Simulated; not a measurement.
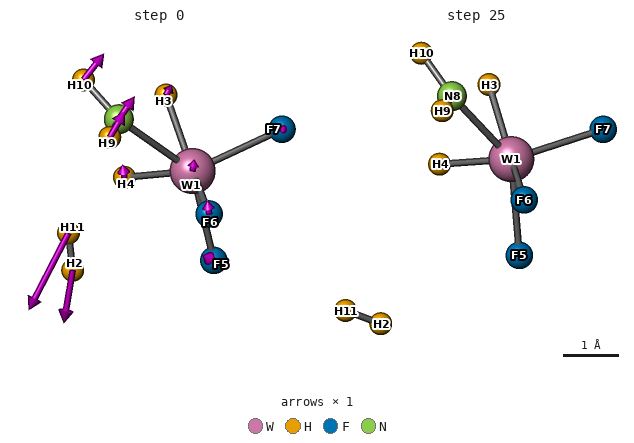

The structure of WNH$_{6}$F$_{3}$ before (left) and after (right) a relaxation, at one scale. The purple arrows give the displacements, at their true length.

The picture is a ball-and-stick view, seen from a free direction.

The run was meant to prepare an end point of a later path (reaction) calculation, from a guessed geometry; whether the relaxed structure still is that end point isn't judged here.

These are results of RHF/def2-SVP, not measurements. (no spin polarisation; force threshold 0.03 eV/Å; at most 50 steps)

> Summarise the run.

The largest move after the best rigid fit is that of H11, 1.59 Å. By element the largest moves are H 1.59 Å, N 0.51 Å, F 0.32 Å, W 0.22 Å. Some distances before and after: W1–H11 2.683 → 4.155 Å, W1–H2 2.922 → 3.851 Å, W1–N8 2.015 → 1.933 Å, H2–H11 0.712 → 0.747 Å. Among the angles between lasting bonds that change: H4–W1–F6 133.1° → 129.4°, F5–W1–F6 90.9° → 87.2°, F6–W1–F7 103.5° → 106.6°. After 23 accepted moves (25 points after the start) the energy has fallen by 33.4 kJ/mol. The largest force component goes from 1.4 to 0.011 eV/Å. The line search rejected the trial steps at points 14, 16 of the run, counted from 0. The forces were under the threshold at step 13 (counted from 0), but the run went on from there.

Limits of the set-up: the start holds two separate molecules, 2.2 Å apart at their closest, whose relative position is a soft coordinate and is computed without a dispersion correction; Hartree-Fock leaves out electron correlation.

Timing: the run behind this (11 atoms in its input) needed 87 s (wall time) on 2 threads of Arm Neoverse N1, with a peak memory of 0.26 GiB. Launch command: `dft run input.yaml --threads 2 --pin off --max-ram 3072MiB --backend cpu --events-out ev --progress --plain --runs-dir out`. The host was shared, so the time is rough. The program was a development build.
